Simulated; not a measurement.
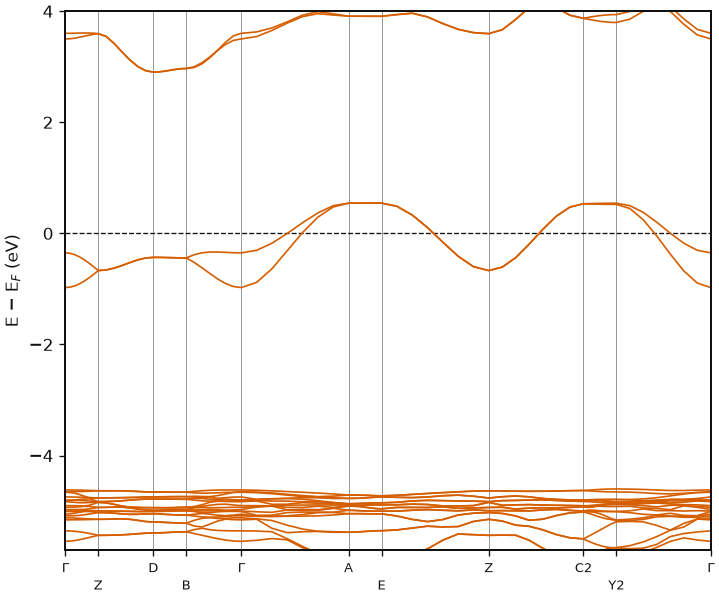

Band structure. Energies are counted from the Fermi level. The path runs straight from each named point to the next.

Input of the run:

```
crystal:
  lattice:
    - [3.649582, 0.0, 0.0]
    - [0.0, 10.467274, 0.0]
    - [-0.272361, 0.0, 6.263273]
  atoms:
    - { symbol: Ga, position: [0.0, 0.0, 0.0] }
    - { symbol: Ga, position: [0.0, 0.5, 0.5] }
    - { symbol: F, position: [0.5671, 0.45, 0.268] }
    - { symbol: F, position: [0.4329, 0.95, 0.232] }
    - { symbol: F, position: [0.4329, 0.55, 0.732] }
    - { symbol: F, position: [0.5671, 0.05, 0.768] }
    - { symbol: K, position: [0.5137, 0.1825, 0.423] }
    - { symbol: K, position: [0.4863, 0.6825, 0.077] }
    - { symbol: K, position: [0.4863, 0.8175, 0.577] }
    - { symbol: K, position: [0.5137, 0.3175, 0.923] }
    - { symbol: F, position: [0.0073, 0.1881, 0.1283] }
    - { symbol: F, position: [0.9927, 0.6881, 0.3717] }
    - { symbol: F, position: [0.9927, 0.8119, 0.8717] }
    - { symbol: F, position: [0.0073, 0.3119, 0.6283] }
  symmetry: { tolerance: 0.0003 }
kpoints:
  mp_grid: { grid: [8, 3, 5], shift: [0, 0, 0] }
  band_path:
    path:
      - [0.0, 0.0, 0.0]
      - [0.0, 0.5, 0.0]
      - [0.0, 0.5, 0.5]
      - [0.0, 0.0, 0.5]
      - [0.0, 0.0, 0.0]
      - [-0.5, 0.0, 0.5]
      - [-0.5, 0.5, 0.5]
      - [0.0, 0.5, 0.0]
      - [-0.5, 0.5, 0.0]
      - [-0.5, 0.0, 0.0]
      - [0.0, 0.0, 0.0]
    npoints: 7
magnetization:
  spin_polarized: false
scf:
  occupations: { method: gaussian, width: 0.1565 }
  lower_state_search: "off"
  max_iter: 200
hamiltonian:
  pseudopotentials: { kind: paw }
  xc: r2scan
basis:
  ecutwfc: 500
  fft_grid_basis: typed
output:
  forces: true
  stress: true
  eigenvalues: true
  bader: true
  populations: true
  elf: true
  write_potential: true
  volumetric_format: npy
  dos:
    e_range: [-12, 8]
    de: 0.05
    projected: { site_lists: { F: [F], Ga: [Ga], K: [K] } }
  write_density: true
checkpoint:
  read: saved_state
```

Run as:
```bash
dft run input.yaml --threads 1 --pin off --max-ram 2560MiB --backend cpu --events-out ev --progress --plain --runs-dir out
```

Question: Is there a gap at the Fermi level?

Answer: A metal: 2 bands cross the Fermi level along this path.

Question: On which lines of the path do bands cross the Fermi level?

Answer: Bands cross the Fermi level on Γ–A, E–Z, Z–C2 and Y2–Γ, and not on Γ–Z, Z–D, D–B, B–Γ, A–E and C2–Y2.

Question: Which levels at Γ lie nearest to the Fermi level?

Answer: At Γ the nearest levels lie 0.35 eV below and 3.50 eV above the Fermi level.

The structure was built from a prototype or by substitution, so it need not be a known phase. The atoms aren't at rest in this cell (largest force 0.9 eV/Å), so the relaxed material can differ.

Time and hardware: the run behind this (14 atoms in its input) needed 4.9 min of wall time on one thread of Arm Neoverse V1. The host was shared, so the time is rough. The program was a development build.
